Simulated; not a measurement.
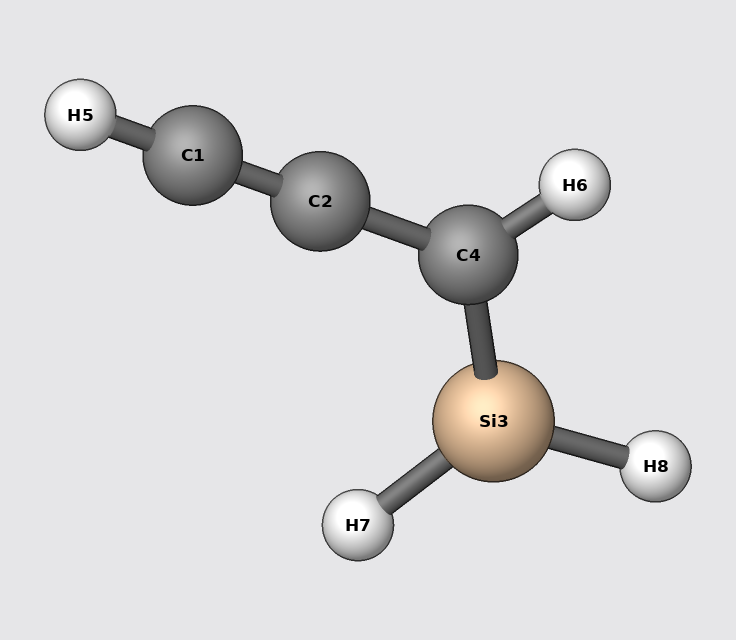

The questions are on Mulliken charges. The geometry was computed by an optimisation with PBE0-D4/def2-TZVP. No frequency run is at hand to confirm it as a minimum. Method: RKS PBE0-D4/def2-TZVP.

> Which atom carries the highest charge (most positive or least negative)?

Si3 (0.19 e).

> And the lowest?

C4 (−0.41 e).

List the Mulliken charges.

```csv
atom,value (e)
C1,−0.16
C2,0.02
Si3,0.19
C4,−0.41
H5,0.17
H6,0.15
H7,0.02
H8,0.02
```

Mulliken values depend strongly on the basis set and can even reverse the polarity of a bond.

Time and hardware: the PBE0-D4/def2-TZVP run behind this (8 atoms in its input) needed 21 s of wall time on 2 threads of Arm Neoverse V2. The host was shared, so the time is rough. The program was a development build.
